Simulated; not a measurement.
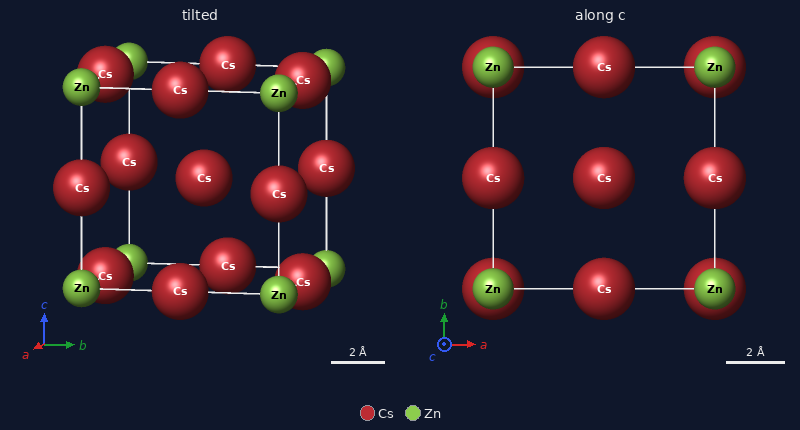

The figure gives a spheres-only picture of the atoms, viewed slightly off an axis and along the c axis. The conventional unit cell is outlined; an atom on or near a face, edge or corner is repeated at each equivalent position.

Cs$_{4}$Zn, space group Pm-3m (No. 221), a = 7.699 Å, b = 7.699 Å, c = 7.699 Å, α = 90.00°, β = 90.00°, γ = 90.00°. The model was built from a structure type filled with these elements by a generator (whether the compound takes this form wasn't checked). Earlier steps of the study may have refined or changed the cell and positions. It was run through an electronic-structure code as a DFT input.

This one geometry was computed with an electronic-structure code (DFT, plane waves, PAW) at three levels of theory: r2SCAN, PBE with spin-orbit coupling and PBE.

> How does the band gap change with the level of theory?

All levels give a metal.

> Collect the results in a table.

| level | cutoff (eV) | k-mesh of the run's cell | gap (eV) | pressure (GPa) |
| --- | --- | --- | --- | --- |
| r2SCAN | 500 | 6×6×6 | metal | 0.0 |
| PBE with spin-orbit coupling | 420 | 6×6×6 | metal | 0.0 |
| PBE | 420 | 6×6×6 | metal | 0.0 |

Gaps are taken on the k-mesh, the band path or extra points of each run.

Wall times with 5 atoms in the input: PBE single point, 54 s; r2SCAN single point, 88 s; PBE single point with spin-orbit coupling, 2.8 min. They ran on one thread of AMD EPYC 9R45 (Zen 5). The times give a sense of scale, and aren't a controlled comparison. The hosts were shared, and the program was a development build.
